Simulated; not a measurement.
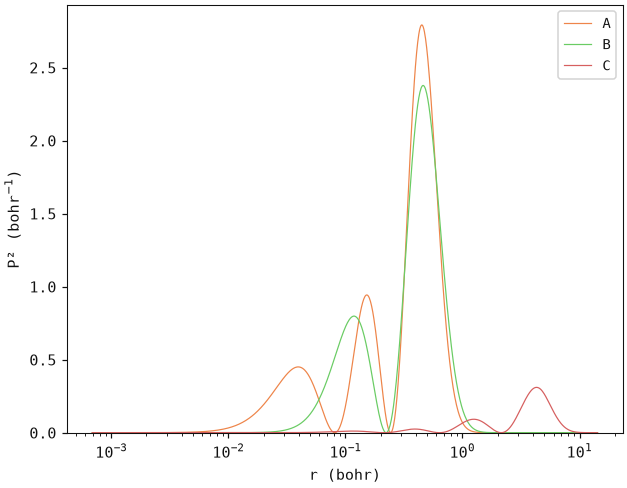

The Ta³⁺ ion in the configuration [Kr] 4d10 4f14 5s2 5p5.5 5d2 6d0.5. The calculation used the in-house radial solver at this level: scalar-relativistic Kohn-Sham, SOGGA, spin-unpolarised, spherical densities, finite nucleus.

The plot shows the radial probability densities P² of 4d, 4p and 6d.

Question: Which curve belongs to which orbital?

Answer: A is 4p; B is 4d; C is 6d. 4p: outer maximum at 0.450 bohr, ⟨r⟩ = 0.488 bohr, 2 nodes, eigenvalue −433.8 eV; 4d: outer maximum at 0.462 bohr, ⟨r⟩ = 0.523 bohr, 1 node, eigenvalue −255.3 eV; 6d: outer maximum at 4.30 bohr, ⟨r⟩ = 4.53 bohr, 3 nodes, eigenvalue −13.3 eV.

The run behind this needed 0.23 s on one thread (processor not recorded).
